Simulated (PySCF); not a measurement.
## NMR shielding calculation, with input and output: C₂H₁₈O₂Si₆

The run: NMR shielding calculation of C₂H₁₈O₂Si₆. Method and program: GIAO B3LYP/6-31G* NMR shielding, non-relativistic, gas phase (PySCF 2.14.0).

The geometry comes from this level: GFN2-xTB. Figures and captions count atoms from 1; the log counts them from 0 in places.

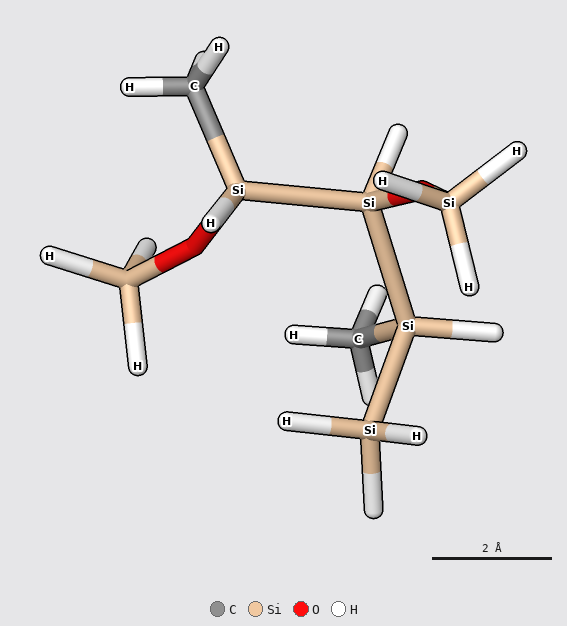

Figure 1. The input geometry (stick view, seen at a tilt). Bond lengths as drawn: C–H 1.09 Å, C–Si 1.91 Å, H–Si 1.46 to 1.49 Å, O–Si 1.61 to 1.64 Å and Si–Si 2.31 to 2.33 Å.

The input
```
{"job": {"xc": "B3LYP", "basis": "6-31G*", "kind": "nmr", "pop": false}, "charge": 0, "multiplicity": 1}
C     -1.624337    -1.844582    -1.728452
Si    -2.067638    -0.693668    -0.268522
Si    -2.545528     1.426299    -1.111376
Si    -0.260317    -0.691598     1.209653
O     -0.773964     0.158683     2.518708
Si    -1.190581     1.448169     3.387861
Si     1.670940     0.312702     0.442622
C      3.313910    -0.343452     1.158691
O      1.625378    -0.050631    -1.154148
Si     2.122173    -0.368134    -2.655220
H     -1.463162    -2.868611    -1.403925
H     -2.409054    -1.861184    -2.478739
H     -0.712296    -1.508823    -2.214526
H     -3.313017    -1.281316     0.295706
H     -3.187014     2.304187    -0.124264
H     -1.322648     2.123132    -1.532494
H     -3.433667     1.454523    -2.281978
H      0.015263    -1.995719     1.862276
H     -1.572186     0.916515     4.692919
H     -0.026707     2.331505     3.474507
H     -2.305657     2.104165     2.704685
H      1.759106     1.787281     0.466582
H      3.381966    -1.423808     1.052837
H      4.173915     0.085989     0.649619
H      3.405091    -0.112566     2.216326
H      2.139965    -1.826378    -2.776256
H      3.455685     0.192465    -2.865461
H      1.123480     0.252210    -3.523418
```

The first line tells a small driver script what to run in PySCF; the rest is the geometry in Å.

Launch command:
```bash
OMP_NUM_THREADS=1 python <driver script> task.json out
```

What the program printed
```
coarse grid: 25248 points
cycle   1  E = -1974.4506067632  dE =  6.143e-01  |g| = 1.211e+00  |ddm| = 4.627e+00
cycle   2  E = -1973.8097569631  dE =  6.408e-01  |g| = 2.143e+00  |ddm| = 3.237e+00
cycle   3  E = -1974.7318219163  dE = -9.221e-01  |g| = 1.901e-01  |ddm| = 2.452e+00
cycle   4  E = -1974.7383010071  dE = -6.479e-03  |g| = 9.496e-02  |ddm| = 2.745e-01
cycle   5  E = -1974.7406899110  dE = -2.389e-03  |g| = 1.095e-02  |ddm| = 1.007e-01
cycle   6  E = -1974.7407209501  dE = -3.104e-05  |g| = 5.348e-03  |ddm| = 1.988e-02
cycle   7  E = -1974.7407265860  dE = -5.636e-06  |g| = 1.243e-03  |ddm| = 6.018e-03
final grid: 213088 points
cycle   8  E = -1974.5926904661  dE = -1.214e-05  |g| = 6.148e-03  |ddm| = 2.463e-02
cycle   9  E = -1974.5926828656  dE =  7.601e-06  |g| = 8.334e-03  |ddm| = 1.274e-02
cycle  10  E = -1974.5927002516  dE = -1.739e-05  |g| = 7.875e-04  |ddm| = 7.557e-03
cycle  11  E = -1974.5927003916  dE = -1.401e-07  |g| = 1.685e-04  |ddm| = 9.551e-04
cycle  12  E = -1974.5927003976  dE = -5.968e-09  |g| = 4.120e-05  |ddm| = 2.189e-04
cycle  13  E = -1974.5927003981  dE = -4.948e-10  |g| = 1.437e-05  |ddm| = 7.063e-05
```

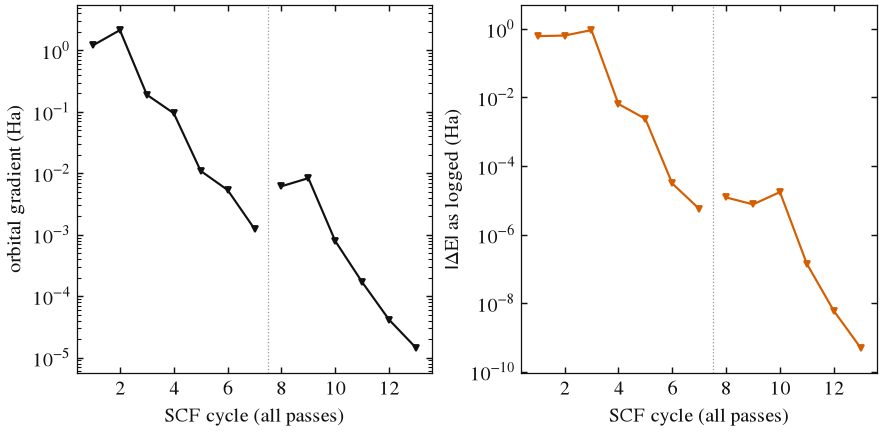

Figure 2. Convergence of the self-consistent field: orbital gradient and size of the energy change against the SCF cycle. The dotted line marks the change from a coarse to the final integration grid. The first 7 cycles use a coarse grid, the final grid takes over at cycle 8, and the field converges after 13 cycles in all.

```
converged SCF energy = -1974.5927003981

GIAO shielding tensors (ppm)
atom      isotropic    diamagn.    paramagn.     s11        s22        s33       span
  0 C      198.572     252.217     -53.645    195.251    197.735    202.729      7.478
  1 Si     468.571     883.863    -415.292    448.115    457.900    499.696     51.582
  2 Si     488.848     884.687    -395.839    471.523    488.250    506.769     35.246
  3 Si     402.239     882.791    -480.552    345.090    391.578    470.048    124.958
  4 O      338.200     395.663     -57.462    240.161    384.238    390.202    150.041
  5 Si     434.117     883.272    -449.155    399.668    404.920    497.763     98.096
  6 Si     411.304     884.263    -472.959    367.147    409.133    457.631     90.484
  7 C      188.601     250.702     -62.101    176.209    192.693    196.901     20.692
  8 O      323.300     400.778     -77.478    242.907    347.206    379.787    136.879
  9 Si     433.923     883.384    -449.462    403.301    406.636    491.831     88.531
 10 H       32.224      32.305      -0.081     27.995     29.504     39.173     11.178
 11 H       32.261      30.992       1.269     27.456     29.677     39.648     12.192
 12 H       32.445      35.595      -3.150     26.922     30.992     39.420     12.498
 13 H       28.063      31.119      -3.056     24.938     26.017     33.235      8.297
 14 H       28.795      32.307      -3.513     25.239     27.216     33.929      8.691
 15 H       28.704      34.580      -5.876     25.234     27.948     32.929      7.696
 16 H       28.821      31.061      -2.240     25.458     26.525     34.481      9.023
 17 H       26.298      32.403      -6.105     23.545     25.546     29.803      6.258
 18 H       27.359      29.380      -2.021     23.561     25.287     33.230      9.669
 19 H       27.372      31.734      -4.362     23.633     26.284     32.198      8.565
 20 H       27.223      32.266      -5.043     22.848     27.278     31.544      8.695
 21 H       26.449      34.395      -7.946     24.219     25.094     30.035      5.816
 22 H       32.098      31.589       0.508     28.527     30.477     37.288      8.761
 23 H       31.820      29.964       1.856     27.771     29.752     37.936     10.165
 24 H       32.411      30.537       1.874     28.368     29.995     38.870     10.502
 25 H       27.332      31.472      -4.140     24.095     25.559     32.340      8.245
 26 H       27.242      29.956      -2.713     23.275     25.683     32.768      9.493
 27 H       27.267      32.133      -4.867     23.310     26.618     31.872      8.563
```

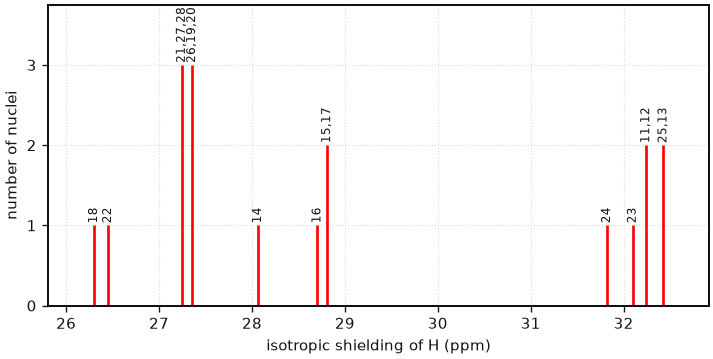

Figure 3. Isotropic shieldings of the hydrogen nuclei in this fixed geometry, labelled by atom number; shielding grows to the right, so chemical shift grows to the left. The least shielded is H18 (26.3 ppm), the most shielded H13 (32.4 ppm).

Summary

| quantity | value |
| --- | --- |
| outcome | converged |
| total energy | −1974.592700 hartree |
| HOMO | −6.80 eV |
| LUMO | −1.11 eV |
| dipole moment | 1.34 D |
| isotropic shielding, C | 188.6 to 198.6 ppm |
| isotropic shielding, Si | 402.2 to 488.8 ppm |
| isotropic shielding, O | 323.3 to 338.2 ppm |
| isotropic shielding, H | 26.3 to 32.4 ppm |
| hardware | 1 CPU thread, shared host |
| wall time | 64 s |
| peak memory | 1.1 GiB |

Hardware: one thread of Arm Neoverse V1. The machine was shared with other jobs.
